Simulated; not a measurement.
# Heat capacity of Ca from its phonons

A slab with the composition Ca, 12.0 Å thick, with a = 3.807 Å in the plane. The phonons behind the curve were computed with LDA from force constants that density-functional perturbation theory gave on 3 × 3 × 1 wavevectors (a plane-wave cutoff of 420 eV and 9 × 9 × 1 k-points).

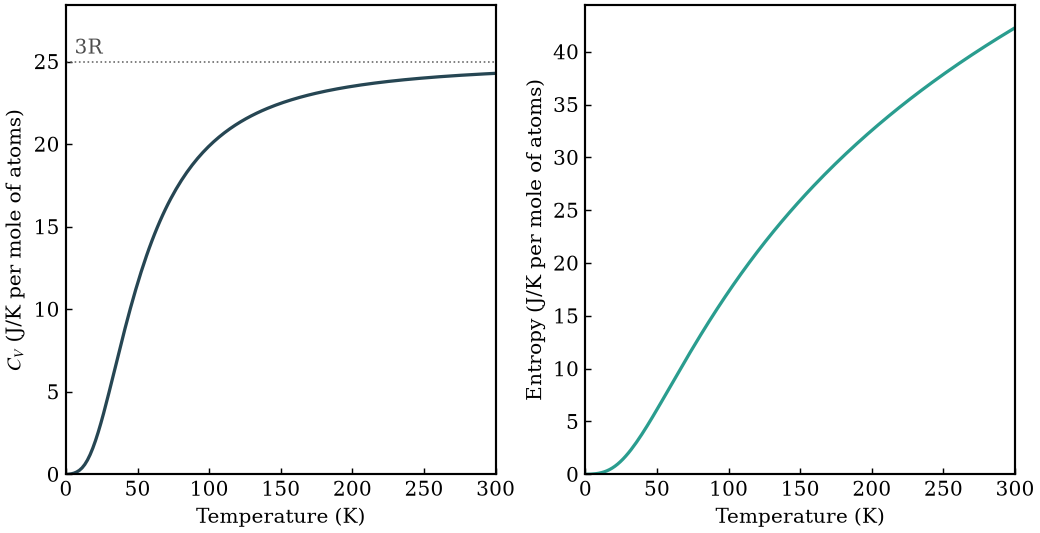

At 300 K the heat capacity is 24.3 J/K per mole of atoms, 97 % of the classical 3R = 24.9. Half of 3R is reached at 53 K and 90 % at 149 K. The highest phonon frequency is 178 cm⁻¹, which corresponds to 257 K: far below that temperature the stiffest modes are hardly excited. The vibrational entropy at 300 K is 42.2 J/K per mole of atoms. All of this is harmonic, at constant volume.

The run (DFPT phonons, LDA, Ca, 5 atoms, k-mesh 9×9×1, cutoff 420 eV, q-mesh 3×3×1) took 14 min on 8 threads of Arm Neoverse V2, shared host.
